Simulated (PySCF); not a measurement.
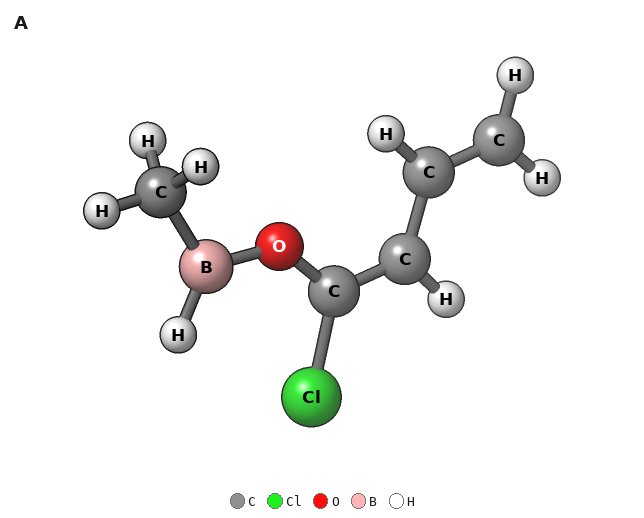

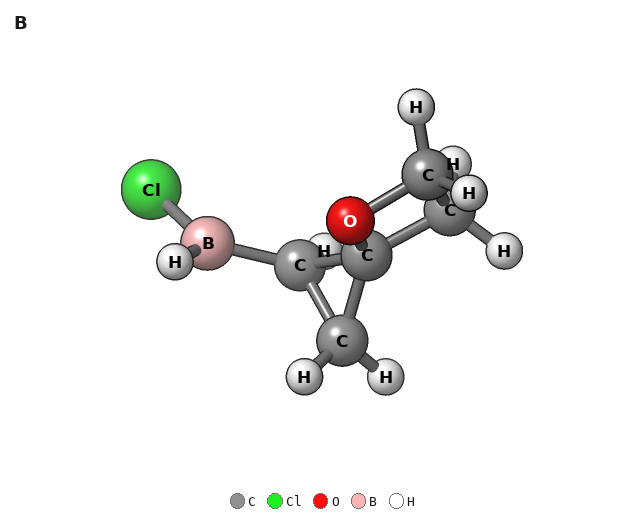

2 stationary structures of one formula. Geometries: GFN2-xTB. Electronic energies: PBE0/pcSseg-1 (PySCF 2.14.0), without zero-point energy. No frequency run is at hand to confirm each as a minimum. Each is one conformer, not always the lowest.

**How are they related?**

They are constitutional isomers of C5H8BClO: A `C=C/C=C(/Cl)OBC`, B `ClB[C@@H]1C[C@@]12CCO2`.

**Rank them by energy, lowest first.**

A is lowest; B lies 68.1 kJ/mol above it.

The geometry is semi-empirical. Around B such bond lengths and angles can be off by a tenth of an ångström or more and by several degrees, and values that hang on the shape move with them.

Of two timed runs behind this (PBE0/pcSseg-1 NMR shielding; inputs of 16 atoms), the shorter took 26 s of wall time and the longer 27 s, on one thread of Arm Neoverse V2. The hosts were shared, so the times are rough.
